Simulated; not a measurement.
# SiAs4: from a guess to a relaxed structure, part 2 of 3

Where does this trial cell of SiAs4 go when cell and atoms are let free?

DFT PBE, scalar-relativistic, plane waves, PAW. The steps go on from the part before.

## (3) A loose first relaxation

The input, input.yaml:

```yaml
crystal:
  lattice:
    - [-1.97470309, 3.26506422, 3.77213186]
    - [1.97470309, -3.26506422, 3.77213186]
    - [1.97470309, 3.26506422, -3.77213186]
  atoms:
    - { symbol: Si, position: [0.0, 0.0, 0.0] }
    - { symbol: As, position: [0.1508, 0.34410001, 0.8067] }
    - { symbol: As, position: [0.8492, 0.65589999, 0.1933] }
    - { symbol: As, position: [0.46259999, 0.65589999, 0.8067] }
    - { symbol: As, position: [0.53740001, 0.34410001, 0.1933] }
basis:
  ecutwfc: 420
kpoints:
  mp_grid: { grid: [6, 6, 6] }
hamiltonian:
  xc: pbe
scf:
  occupations: { method: gaussian, width: 0.1 }
  lower_state_search: "off"
output:
  forces: true
  stress: true
  eigenvalues: true
relax:
  adjacent_minimum: "off"
  f_tol: 0.04
  max_steps: 70
  cell: { stress_tol: 0.4 }
```

On the command line:

```console
$ dft run input.yaml --threads 1 --pin off --max-ram 2560MiB --backend cpu --events-out ev --progress --plain --runs-dir out
```

Output:

```text
Warning: RAYON_NUM_THREADS=1 ignored (pool sized by the plan → 1); use --threads N
Engine: dft, x86_64-unknown-linux-gnu
Pseudopotentials: kind: paw
Pseudopotential: Si, paw, valence charge 4, recommended cutoff 420 eV (normal), Si.paw
Pseudopotential: As, paw, valence charge 15, recommended cutoff 420 eV (normal), As.paw
Functional definition: PBE
  parameter kappa = 0.804
  parameter beta = 0.06672455060314922
  exchange = pbe_x(kappa = kappa, mu = beta*pi^2/3)
  correlation = pbe_c(beta = beta)
Crystal: 5 atoms, lattice volume = 97.284 Å³
Basis set: ecut = 420 eV, 1873 PW (Γ), exchange–correlation on 72×72×72 points (8 copies of the dense FFT grid, shifted against one another)
Bands: 39, of which v1, the nominal top of the filled ones, is band 32 counted from 1 (31 counted from 0)
Symmetry: 8 space group operations
Space group: Immm (ITA 71), of the structure as read, at distance tolerance 4.6e-5 Å
k-points: 46 of 216
Non-local potential: Si, projectors of the file, l = 0: 2, l = 1: 2, l = 2: 2
Non-local potential: As, projectors of the file, l = 0: 2, l = 1: 2, l = 2: 3, l = 3: 1
PAW form: soft (Blöchl's): semilocal exchange-correlation on the pseudo side does not see the compensation charge
PAW one-centre angular grid: Si, 110 points (default); XC on 64 Gauss nodes
PAW one-centre angular grid: As, 590 points (default); XC on 64 Gauss nodes
Initial density: superposition of atomic densities (neutral atoms: chi_scale 0, normalization atom), corrected by the library's trained network
Initial wavefunctions: pseudopotential atomic-orbital guess
Functional: x = pbe(κ = 0.804, μ = 0.2195149727645171), c = pbe(β = 0.06672455060314922)
SCF iter   1: F=—  HF=-20056.683674 eV  |F-HF|=—  |Δ(HF+E_count)|=         —  Δρ=2.78e-3  dr2=1.59e-2  ethr=1.77e-3  ⟨swp⟩=6.1  Hψ=6905  notcnv=0
preconditioner: auto → LDOS  [metal: Δε(μ)=0.015 eV  Ē_g=9.162 eV  σ=0.100 eV  W_gap=0.09  n_scr=24 (ndim 8)  ℏωp=18.4 eV  f_vac=0.018  D(μ)=3.95/eV (n_scr^D=40)  β→1.0]
SCF iter   2: F=—  HF=-20056.681382 eV  |F-HF|=—  |Δ(HF+E_count)|=   2.29e-3  Δρ=1.29e-3  dr2=2.09e-3  ethr=2.48e-5  ⟨swp⟩=2.0  Hψ=2631  notcnv=0  defer=7
SCF iter   3: F=—  HF=-20056.681208 eV  |F-HF|=—  |Δ(HF+E_count)|=   1.74e-4  Δρ=4.75e-4  dr2=6.16e-4  ethr=3.27e-6  ⟨swp⟩=3.0  Hψ=3215  notcnv=0  defer=7
SCF iter   4: F=—  HF=-20056.681101 eV  |F-HF|=—  |Δ(HF+E_count)|=   1.07e-4  Δρ=1.84e-4  dr2=1.04e-4  ethr=9.62e-7  ⟨swp⟩=2.0  Hψ=2127  notcnv=0  defer=7
SCF iter   5: F=—  HF=-20056.681083 eV  |F-HF|=—  |Δ(HF+E_count)|=   1.80e-5  Δρ=4.20e-5  dr2=5.47e-6  ethr=1.62e-7  ⟨swp⟩=2.0  Hψ=2137  notcnv=0  defer=7
SCF iter   6: F=—  HF=-20056.681078 eV  |F-HF|=—  |Δ(HF+E_count)|=   5.18e-6  Δρ=7.05e-6  dr2=8.80e-8  ethr=1.56e-10  ⟨swp⟩=7.1  Hψ=8681  notcnv=0
SCF iter   7: F=-20056.681078 eV  HF=-20056.681078 eV  |F-HF|=9.71e-10  |Δ(HF+E_count)|=   6.67e-8  Δρ=2.90e-6  dr2=1.16e-8  ethr=1.37e-10  ⟨swp⟩=4.1  Hψ=6457  notcnv=0
SCF 1 converged in 7 iterations: F = -20056.681078 eV  dr2 = 1.16e-8
relax step   1: F+E_penalty+E_count = -20056.68107769 eV  Δ(F+E_penalty+E_count) = +0.000e0 eV  max|allowed force component| = 7.763e-1 eV/Å  Δτ_max = 0.0000 Å  P = +14.386 GPa  Ω = 97.284 Å³  (7 SCF iters, dr2 threshold 1.00e-7 eV, accepted)
Crystal: 5 atoms, lattice volume = 105.939 Å³
Basis set: ecut = 420 eV, 2069 PW (Γ), exchange–correlation on 72×72×72 points (8 copies of the dense FFT grid, shifted against one another)
Initial density: handed on by an earlier stage of this run
Initial wavefunctions: those handed on with the density
iter 1 solved again at ethr=1.72e-5 eV; its pass at ethr=3.10e-3 eV (dr2=1.10e-2 eV) is discarded
SCF iter   1: F=—  HF=-20057.410131 eV  |F-HF|=—  |Δ(HF+E_count)|=         —  Δρ=2.77e-3  dr2=1.17e-2  ethr=1.72e-5  ⟨swp⟩=2.0  Hψ=10065  notcnv=0
preconditioner: auto → LDOS  [metal: Δε(μ)=0.021 eV  Ē_g=8.670 eV  σ=0.100 eV  W_gap=0.12  n_scr=28 (ndim 8)  ℏωp=17.7 eV  f_vac=0.028  D(μ)=2.61/eV (n_scr^D=16)  β→1.0]
SCF iter   2: F=—  HF=-20057.408874 eV  |F-HF|=—  |Δ(HF+E_count)|=   1.26e-3  Δρ=8.76e-4  dr2=9.27e-4  ethr=1.72e-5  ⟨swp⟩=3.0  Hψ=3370  notcnv=0
SCF iter   3: F=—  HF=-20057.408867 eV  |F-HF|=—  |Δ(HF+E_count)|=   6.73e-6  Δρ=3.95e-4  dr2=2.99e-4  ethr=1.45e-6  ⟨swp⟩=2.0  Hψ=3273  notcnv=0
SCF iter   4: F=—  HF=-20057.408694 eV  |F-HF|=—  |Δ(HF+E_count)|=   1.73e-4  Δρ=1.48e-4  dr2=4.04e-5  ethr=4.68e-7  ⟨swp⟩=2.0  Hψ=3268  notcnv=0
SCF iter   5: F=—  HF=-20057.408677 eV  |F-HF|=—  |Δ(HF+E_count)|=   1.67e-5  Δρ=3.10e-5  dr2=1.75e-6  ethr=6.31e-8  ⟨swp⟩=3.0  Hψ=3306  notcnv=0
SCF iter   6: F=-20057.408675 eV  HF=-20057.408675 eV  |F-HF|=7.43e-8  |Δ(HF+E_count)|=   1.65e-6  Δρ=9.17e-6  dr2=1.49e-7  ethr=7.81e-10  ⟨swp⟩=7.0  Hψ=9010  notcnv=0
SCF 2 converged in 6 iterations: F = -20057.408675 eV  dr2 = 1.49e-7
relax step   2: F+E_penalty+E_count = -20057.40867512 eV  Δ(F+E_penalty+E_count) = -7.276e-1 eV  max|allowed force component| = 4.084e-1 eV/Å  Δτ_max = 0.0263 Å  P = +5.570 GPa  Ω = 105.939 Å³  energy of the carried Pulay correction = -1.228e-3 eV  (6 SCF iters, dr2 threshold 5.00e-7 eV, accepted)
Crystal: 5 atoms, lattice volume = 110.726 Å³
Basis set: ecut = 420 eV, 2185 PW (Γ), exchange–correlation on 72×72×72 points (8 copies of the dense FFT grid, shifted against one another)
iter 1 solved again at ethr=9.13e-6 eV; its pass at ethr=3.10e-3 eV (dr2=5.84e-3 eV) is discarded
SCF iter   1: F=—  HF=-20057.796396 eV  |F-HF|=—  |Δ(HF+E_count)|=         —  Δρ=2.33e-3  dr2=5.89e-3  ethr=9.13e-6  ⟨swp⟩=1.6  Hψ=11354  notcnv=0
preconditioner: auto → LDOS  [metal: Δε(μ)=0.027 eV  Ē_g=8.381 eV  σ=0.100 eV  W_gap=0.15  n_scr=32 (ndim 8)  ℏωp=17.3 eV  f_vac=0.034  D(μ)=2.09/eV (n_scr^D=14)  β→1.0]
SCF iter   2: F=—  HF=-20057.796240 eV  |F-HF|=—  |Δ(HF+E_count)|=   1.56e-4  Δρ=5.80e-4  dr2=3.95e-4  ethr=9.13e-6  ⟨swp⟩=2.0  Hψ=3212  notcnv=0
SCF iter   3: F=—  HF=-20057.796287 eV  |F-HF|=—  |Δ(HF+E_count)|=   4.79e-5  Δρ=2.57e-4  dr2=1.45e-4  ethr=6.18e-7  ⟨swp⟩=2.0  Hψ=3273  notcnv=0
SCF iter   4: F=—  HF=-20057.796199 eV  |F-HF|=—  |Δ(HF+E_count)|=   8.80e-5  Δρ=1.06e-4  dr2=2.25e-5  ethr=2.26e-7  ⟨swp⟩=2.0  Hψ=3269  notcnv=0
SCF iter   5: F=—  HF=-20057.796186 eV  |F-HF|=—  |Δ(HF+E_count)|=   1.31e-5  Δρ=1.96e-5  dr2=8.11e-7  ethr=3.52e-8  ⟨swp⟩=2.0  Hψ=3273  notcnv=0
SCF iter   6: F=-20057.796185 eV  HF=-20057.796185 eV  |F-HF|=1.32e-8  |Δ(HF+E_count)|=   8.87e-7  Δρ=3.63e-6  dr2=2.09e-8  ethr=7.81e-10  ⟨swp⟩=6.9  Hψ=9290  notcnv=0
SCF 3 converged in 6 iterations: F = -20057.796185 eV  dr2 = 2.09e-8
relax step   3: F+E_penalty+E_count = -20057.79618538 eV  Δ(F+E_penalty+E_count) = -3.875e-1 eV  max|allowed force component| = 1.442e-1 eV/Å  Δτ_max = 0.0701 Å  P = +0.719 GPa  Ω = 110.726 Å³  energy of the carried Pulay correction = -1.864e-3 eV  (6 SCF iters, dr2 threshold 5.00e-7 eV, accepted)
[... from here on, the SCF cycles and remarks between the steps are left out ...]
relax step   4: F+E_penalty+E_count = -20058.10714162 eV  Δ(F+E_penalty+E_count) = -3.110e-1 eV  max|allowed force component| = 1.269e-1 eV/Å  Δτ_max = 0.0682 Å  P = -1.372 GPa  Ω = 110.375 Å³  energy of the carried Pulay correction = -1.818e-3 eV  (6 SCF iters, dr2 threshold 5.00e-7 eV, accepted)
relax step   5: F+E_penalty+E_count = -20058.33961970 eV  Δ(F+E_penalty+E_count) = -2.325e-1 eV  max|allowed force component| = 1.184e-1 eV/Å  Δτ_max = 0.0639 Å  P = -0.741 GPa  Ω = 106.430 Å³  energy of the carried Pulay correction = -1.295e-3 eV  (6 SCF iters, dr2 threshold 5.00e-7 eV, accepted)
relax step   6: F+E_penalty+E_count = -20058.50212976 eV  Δ(F+E_penalty+E_count) = -1.625e-1 eV  max|allowed force component| = 1.430e-1 eV/Å  Δτ_max = 0.0615 Å  P = +0.588 GPa  Ω = 101.924 Å³  energy of the carried Pulay correction = -6.716e-4 eV  (6 SCF iters, dr2 threshold 5.00e-7 eV, accepted)
relax step   7: F+E_penalty+E_count = -20058.51048773 eV  Δ(F+E_penalty+E_count) = -8.358e-3 eV  max|allowed force component| = 3.674e-1 eV/Å  Δτ_max = 0.0362 Å  P = +1.127 GPa  Ω = 99.093 Å³  energy of the carried Pulay correction = -2.656e-4 eV  (6 SCF iters, dr2 threshold 5.00e-7 eV, accepted)
relax step   8: F+E_penalty+E_count = -20058.55835884 eV  Δ(F+E_penalty+E_count) = -4.787e-2 eV  max|allowed force component| = 2.228e-1 eV/Å  Δτ_max = 0.0288 Å  P = -0.024 GPa  Ω = 100.892 Å³  energy of the carried Pulay correction = -5.250e-4 eV  (5 SCF iters, dr2 threshold 5.00e-7 eV, accepted)
relax step   9: F+E_penalty+E_count = -20058.58416779 eV  Δ(F+E_penalty+E_count) = -2.581e-2 eV  max|allowed force component| = 1.008e-1 eV/Å  Δτ_max = 0.0380 Å  P = +1.583 GPa  Ω = 99.018 Å³  energy of the carried Pulay correction = -2.547e-4 eV  (6 SCF iters, dr2 threshold 5.00e-7 eV, accepted)
relax step  10: F+E_penalty+E_count = -20058.60237336 eV  Δ(F+E_penalty+E_count) = -1.821e-2 eV  max|allowed force component| = 6.883e-2 eV/Å  Δτ_max = 0.0298 Å  P = +0.269 GPa  Ω = 100.314 Å³  energy of the carried Pulay correction = -4.421e-4 eV  (5 SCF iters, dr2 threshold 5.00e-7 eV, accepted)
relax step  11: F+E_penalty+E_count = -20058.60348083 eV  Δ(F+E_penalty+E_count) = -1.107e-3 eV  max|allowed force component| = 3.692e-2 eV/Å  Δτ_max = 0.0134 Å  P = -0.338 GPa  Ω = 100.879 Å³  energy of the carried Pulay correction = -5.231e-4 eV  (5 SCF iters, dr2 threshold 2.96e-7 eV, accepted)
relax step  12: F+E_penalty+E_count = -20058.60427779 eV  Δ(F+E_penalty+E_count) = -7.970e-4 eV  max|allowed force component| = 2.851e-3 eV/Å  Δτ_max = 0.0046 Å  P = +0.032 GPa  Ω = 100.543 Å³  energy of the carried Pulay correction = -4.750e-4 eV  (4 SCF iters, dr2 threshold 5.00e-7 eV, accepted)
relax step  13: F+E_penalty+E_count = -20058.70845643 eV  Δ(F+E_penalty+E_count) = -1.042e-1 eV  max|allowed force component| = 1.632e-2 eV/Å  Δτ_max = 0.0000 Å  P = +1.278 GPa  Ω = 100.543 Å³  stress off target by 3.48e0 GPa  SCF on the basis re-selected at this cell (its energy is not comparable with the rows above)  (6 SCF iters)
relax step  14: F+E_penalty+E_count = -20058.73843849 eV  Δ(F+E_penalty+E_count) = -2.998e-2 eV  max|allowed force component| = 2.436e-2 eV/Å  Δτ_max = 0.0042 Å  P = +0.413 GPa  Ω = 101.374 Å³  energy of the carried Pulay correction = -1.228e-4 eV  (4 SCF iters, dr2 threshold 5.00e-7 eV, accepted)
relax step  15: F+E_penalty+E_count = -20058.74923354 eV  Δ(F+E_penalty+E_count) = -1.080e-2 eV  max|allowed force component| = 4.999e-2 eV/Å  Δτ_max = 0.0129 Å  P = +0.143 GPa  Ω = 101.815 Å³  energy of the carried Pulay correction = -1.899e-4 eV  (5 SCF iters, dr2 threshold 5.00e-7 eV, accepted)
relax step  16: F+E_penalty+E_count = -20058.75508092 eV  Δ(F+E_penalty+E_count) = -5.847e-3 eV  max|allowed force component| = 4.855e-2 eV/Å  Δτ_max = 0.0191 Å  P = +0.135 GPa  Ω = 102.261 Å³  energy of the carried Pulay correction = -2.612e-4 eV  (5 SCF iters, dr2 threshold 1.56e-7 eV, accepted)
relax step  17: F+E_penalty+E_count = -20058.75528902 eV  Δ(F+E_penalty+E_count) = -2.081e-4 eV  max|allowed force component| = 3.439e-2 eV/Å  Δτ_max = 0.0175 Å  P = +0.268 GPa  Ω = 102.671 Å³  energy of the carried Pulay correction = -3.274e-4 eV  (5 SCF iters, dr2 threshold 4.47e-7 eV, accepted)
relax step  18: F+E_penalty+E_count = -20058.75744130 eV  Δ(F+E_penalty+E_count) = -2.152e-3 eV  max|allowed force component| = 1.852e-2 eV/Å  Δτ_max = 0.0080 Å  P = -0.035 GPa  Ω = 102.811 Å³  energy of the carried Pulay correction = -3.547e-4 eV  (4 SCF iters, dr2 threshold 5.00e-7 eV, accepted)
Basis set: ecut = 420 eV, 1989 PW (Γ), exchange–correlation on 90×90×90 points (8 copies of the dense FFT grid, shifted against one another)
iter 1 solved again at ethr=1.99e-8 eV; its pass at ethr=3.10e-3 eV (dr2=1.27e-5 eV) is discarded
SCF iter   1: F=—  HF=-20058.758257 eV  |F-HF|=—  |Δ(HF+E_count)|=         —  Δρ=6.27e-5  dr2=4.35e-7  ethr=1.99e-8  ⟨swp⟩=3.2  Hψ=11012  notcnv=0
preconditioner: auto → LDOS  [metal: Δε(μ)=0.064 eV  Ē_g=8.716 eV  σ=0.100 eV  W_gap=0.34  n_scr=30 (ndim 8)  ℏωp=17.9 eV  f_vac=0.026  D(μ)=2.90/eV (n_scr^D=20)  β→1.0]
SCF iter   2: F=—  HF=-20058.758290 eV  |F-HF|=—  |Δ(HF+E_count)|=   3.27e-5  Δρ=5.45e-6  dr2=3.95e-8  ethr=6.80e-10  ⟨swp⟩=2.4  Hψ=2789  notcnv=0
SCF iter   3: F=—  HF=-20058.758290 eV  |F-HF|=—  |Δ(HF+E_count)|=   3.22e-9  Δρ=3.10e-6  dr2=2.12e-8  ethr=6.17e-11  ⟨swp⟩=2.0  Hψ=3266  notcnv=0
SCF iter   4: F=-20058.758290 eV  HF=-20058.758290 eV  |F-HF|=3.38e-10  |Δ(HF+E_count)|=   6.99e-9  Δρ=5.84e-7  dr2=3.25e-10  ethr=5.00e-12  ⟨swp⟩=3.2  Hψ=7024  notcnv=0
SCF 19 converged in 4 iterations: F = -20058.758290 eV  dr2 = 3.25e-10
relax step  19: F+E_penalty+E_count = -20058.75828956 eV  Δ(F+E_penalty+E_count) = -8.483e-4 eV  max|allowed force component| = 1.856e-2 eV/Å  Δτ_max = 0.0000 Å  P = -0.028 GPa  Ω = 102.811 Å³  stress off target by 7.79e-2 GPa  SCF on the basis re-selected at this cell (its energy is not comparable with the rows above)  (4 SCF iters)
basis re-selected at this cell: Δ(F+E_penalty+E_count) = -8.483e-4 eV, ΔP = +0.007 GPa vs the last step (what re-selecting the basis moved, of the pressure what is left beyond the Pulay correction that the steps carried, after the strain that the cell walked since its last selection, with what the two solves' SCF thresholds leave and, on support functions, any second-order correction that the steps lacked; it is no measure of the basis error at this ecutwfc). The dense FFT grid was sized anew with the basis: this SCF ran on 45×45×45 points, the steps before it on 40×40×40, so part of this shift can come from that change (see relax.cell in the input reference). This SCF's stress stands 7.79e-2 GPa from its target on what of the cell is left free (relax.cell.stress_tol is 4.00e-1 GPa) and its largest allowed force component is 1.86e-2 eV/Å (relax.f_tol is 4.00e-2 eV/Å): within both
SCF converged after 4 iterations
Free energy (F): -20058.758290 eV
Harris-Foulkes:  -20058.758290 eV  (|F-HF|=3.38e-10)
Internal energy: -20058.743779 eV  (E = F + TS)
E sigma→0 (E₀):  -20058.751034 eV
Entropy (-TS):   -0.014511 eV (-2.902 meV/atom)
Fermi energy:    10.232951 eV
--- Per-component energies (eV) ---
  E_band       = -928.821894
  E_kinetic    = 447.363190
  E_local      = -7158.938497  (includes V_loc(G=0)·N_el)
  E_nonlocal   = -2657.689155
  E_hartree    = 3936.242596
  E_xc         = -371.628590
  E_vxc        = -362.934346  (∫ρ·V_xc dr)
  E_paw        = -7849.819803  (= ΣΔE_a)
  E_vpaw       = 930.890786  (= ΣTr[D̂ρ^β])
  E_aug_tail   = 0.000038  (compensation charges beyond the density's cutoff)
  E_ewald      = -6404.273558
  E_smearing   = -0.014511  (= −TS)
  E_closure    = 0.000000  (closes the sum)
  Σ components = -20058.758290   (vs F -20058.758290, Δ=0.00e0)
--- Forces (eV/Å), atoms counted from 1 ---
  atom   1  Si     0.00000000     0.00000000    -0.00000000
  atom   2  As     0.00000000     0.01855877    -0.00600175
  atom   3  As     0.00000000    -0.01855877     0.00600175
  atom   4  As     0.00000000     0.01855877     0.00600175
  atom   5  As     0.00000000    -0.01855877    -0.00600175
  max |Σ_I F_I| component: 8.67e-19 eV/Å
--- Stress (GPa, compression-positive) ---
       -0.012988       0.000000       0.000000
        0.000000       0.006887       0.000000
        0.000000       0.000000      -0.077853
  P = ⅓ Tr σ = -0.0280 GPa (-0.280 kbar)
--- Band table (eV; the first three rows and the last of 46) ---
  k-point 0: bands = ["-25.8271", "-25.8022", "-25.8018", "-25.7951", "-25.7915", "-25.7820", "-25.7798", "-25.7780", "-25.7733", "-25.7719", "-25.7647", "-25.7627", "-25.7595", "-25.7552", "-25.7449", "-25.7407", "-25.7307", "-25.7287", "-25.7141", "-25.7095", "-4.3243", "-1.0100", "0.0244", "1.1619", "2.0579", "3.9822", "5.6650", "8.2851", "9.4135", "9.8485", "10.3186", "10.4476", "10.5805", "10.8419", "13.3194", "14.2908", "15.0182", "15.1430", "15.4879"]
  k-point 1: bands = ["-25.8227", "-25.8058", "-25.8002", "-25.7934", "-25.7839", "-25.7817", "-25.7807", "-25.7729", "-25.7708", "-25.7687", "-25.7677", "-25.7640", "-25.7604", "-25.7546", "-25.7466", "-25.7419", "-25.7322", "-25.7315", "-25.7188", "-25.7126", "-3.9291", "-1.0427", "0.1553", "0.7121", "2.8150", "4.7515", "5.8902", "6.6182", "6.9365", "7.7290", "10.3013", "11.1325", "12.5068", "12.6050", "12.6061", "13.3627", "14.0444", "14.6575", "14.8014"]
  k-point 2: bands = ["-25.8127", "-25.8057", "-25.7955", "-25.7888", "-25.7861", "-25.7818", "-25.7810", "-25.7720", "-25.7657", "-25.7626", "-25.7622", "-25.7577", "-25.7564", "-25.7540", "-25.7516", "-25.7459", "-25.7378", "-25.7369", "-25.7299", "-25.7219", "-2.7885", "-0.8998", "0.1262", "0.1845", "3.1476", "4.7576", "5.3033", "5.7529", "7.0852", "7.8879", "8.6465", "10.1554", "10.3185", "11.4333", "12.3742", "13.0360", "13.5266", "13.6600", "15.1984"]
  k-point 45: bands = ["-25.8237", "-25.8046", "-25.7995", "-25.7992", "-25.7957", "-25.7794", "-25.7769", "-25.7766", "-25.7743", "-25.7692", "-25.7682", "-25.7631", "-25.7599", "-25.7596", "-25.7447", "-25.7344", "-25.7343", "-25.7267", "-25.7122", "-25.7112", "-3.6123", "-2.1567", "-1.5260", "2.5979", "2.9474", "6.3146", "6.5627", "7.0481", "7.4446", "8.3497", "10.3176", "11.0552", "12.0400", "12.8515", "13.0207", "13.1504", "13.4607", "13.5296", "13.8971"]
--- Relaxed structure (17 steps of the walk, 17 accepted, 2 SCFs on fresh bases) ---
  F+E_penalty+E_count = -20058.75828956 eV   max|allowed force component| = 1.856e-2 eV/Å   (the final SCF, on the basis selected at the relaxed cell)
  cell:  # Å, volume = 102.8110 Å³
    - [-1.7705133495295269, 2.8438096291073545, 5.104813562448649]
    - [1.7705133495295269, -2.8438096291073545, 5.104813562448649]
    - [1.7705133495295269, 2.8438096291073545, -5.104813562448649]
  atoms:
    - { symbol: Si, position: [1.1068654860400036e-18, 5.755670615401611e-19, 5.312984244998426e-19] }
    - { symbol: As, position: [0.10637725908022849, 0.34559102006076914, 0.7607862390194593] }
    - { symbol: As, position: [0.8936227409197718, 0.6544089799392311, 0.2392137609805407] }
    - { symbol: As, position: [0.41519521895869027, 0.6544089799392308, 0.7607862390194593] }
    - { symbol: As, position: [0.58480478104131, 0.34559102006076925, 0.23921376098054065] }
```

Run time: 5.4 min. Hardware: 1 thread of Intel Xeon at 2.50GHz (Skylake/Cascade Lake), shared host; peak memory 0.53 GiB.

The steps of the relaxation:

| step | energy from step 1 (eV/cell) | largest force component (eV/Å) | pressure (GPa) | volume (Å³) |
| --- | --- | --- | --- | --- |
| 1 | 0.0000 | 0.7763 | 14.39 | 97.28 |
| 2 | -0.7276 | 0.4084 | 5.57 | 105.94 |
| 3 | -1.1151 | 0.1442 | 0.72 | 110.73 |
| 4 | -1.4261 | 0.1269 | -1.37 | 110.37 |
| 5 | -1.6585 | 0.1184 | -0.74 | 106.43 |
| 6 | -1.8211 | 0.1430 | 0.59 | 101.92 |
| 7 | -1.8294 | 0.3674 | 1.13 | 99.09 |
| 8 | -1.8773 | 0.2228 | -0.02 | 100.89 |
| 9 | -1.9031 | 0.1008 | 1.58 | 99.02 |
| 10 | -1.9213 | 0.0688 | 0.27 | 100.31 |
| 11 | -1.9224 | 0.0369 | -0.34 | 100.88 |
| 12 | -1.9232 | 0.0029 | 0.03 | 100.54 |
| 13 | -2.0274 | 0.0163 | 1.28 | 100.54 |
| 14 | -2.0574 | 0.0244 | 0.41 | 101.37 |
| 15 | -2.0682 | 0.0500 | 0.14 | 101.81 |
| 16 | -2.0740 | 0.0485 | 0.14 | 102.26 |
| 17 | -2.0742 | 0.0344 | 0.27 | 102.67 |
| 18 | -2.0764 | 0.0185 | -0.03 | 102.81 |
| 19 | -2.0772 | 0.0186 | -0.03 | 102.81 |

Step 1 is the start. Steps 13, 19 each repeat the geometry before them on a plane-wave basis chosen anew, so the energy can jump there without any move.

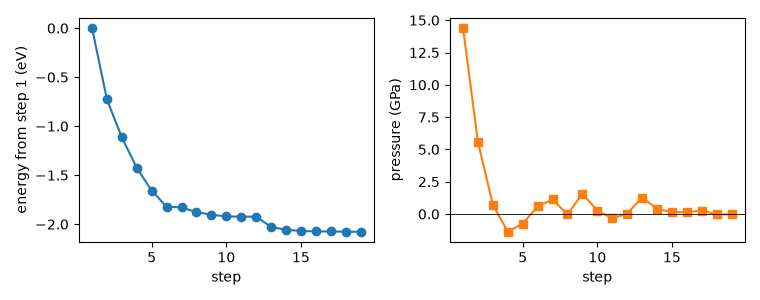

Energy and pressure along the relaxation.

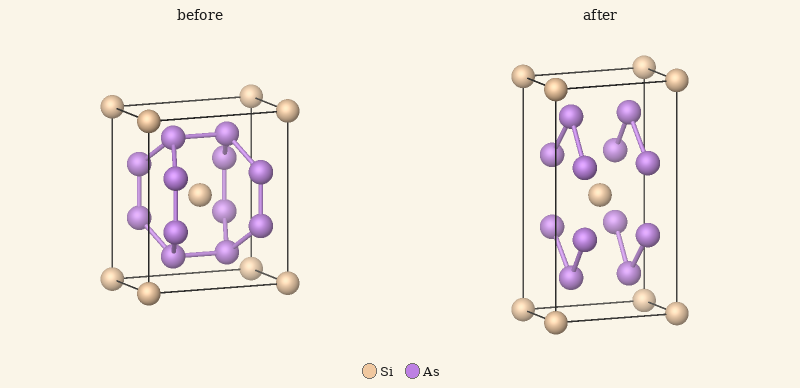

Before and after, at one scale.

Lengths and angles in the start's conventional setting:

|  | before | after | change |
| --- | --- | --- | --- |
| a (Å) | 3.949 | 3.541 | -10.3 % |
| b (Å) | 6.530 | 5.688 | -12.9 % |
| c (Å) | 7.544 | 10.210 | +35.3 % |
| volume (Å³/atom) | 19.46 | 20.56 | +5.7 % |
| shortest distance (Å) | 2.352 | 2.638 | +12.2 % |
| space group (0.01 Å) | Immm | Immm | same |

The run keeps the 8 symmetry operations of the start, so it could not have lowered the symmetry.

[end of part 2 of 3]
